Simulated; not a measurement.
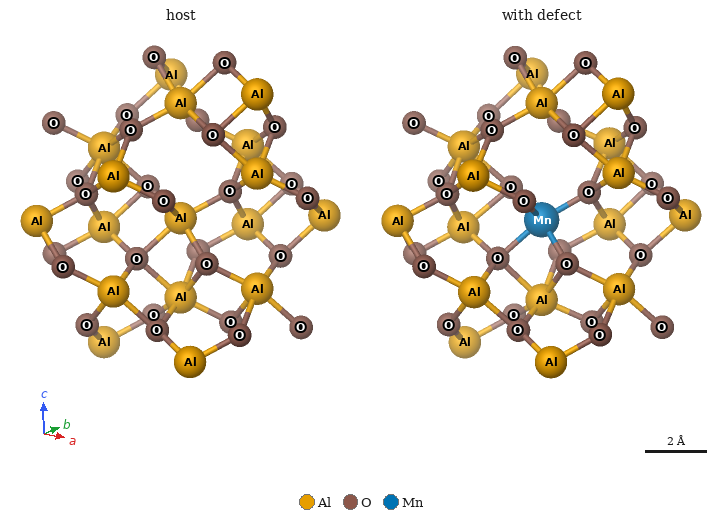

Left: perfect Al2O3. Right: the same region with one point defect, after relaxing the atoms in a supercell of 120 sites. Style: ball-and-stick. Shown: the atoms within 5.4 Å of one point, in a slice 4.2 Å thick across the line of sight, slightly off an axis.

The calculation used DFT, PBEsol, PAW, plane waves. (plane-wave cutoff 420 eV; k-point mesh 1 × 1 × 1; mesh shifted by (0.25, 0.25, 0.25); collinear spin) Fermi-Dirac smearing of 0.01 eV. A uniform background neutralises the charged cell. The axes drawn are those of the host's conventional cell.

**What kind of defect was made?**

An aluminium atom is replaced by manganese.

The charge state of the cell is +2.

**How does the lattice respond?**

In the host the Al atom has 6 O at 1.86 to 1.97 Å; the Mn atom ends with 6 O at 1.81 to 1.93 Å. Of the host's atoms, an oxygen atom moves furthest from its site, by 0.09 Å. The Mn atom itself moves 0.05 Å from where it was put. The cell's net moment is 2.01 μB.

Limits of the set-up: the cell is charged, on a uniform background, and energies carry no finite-size correction.

The PBEsol relaxation behind this (120 atoms in its input) needed 22 s of wall time on one NVIDIA GB300 GPU, with 8 threads of Arm Neoverse V2. The command was `dft run in.yaml --threads 8 --pin off --max-ram 118750MiB --runs-dir r --events-out ev --progress --plain --backend cuda --devices 0,`. The machine was shared with other jobs. The program was a development build.
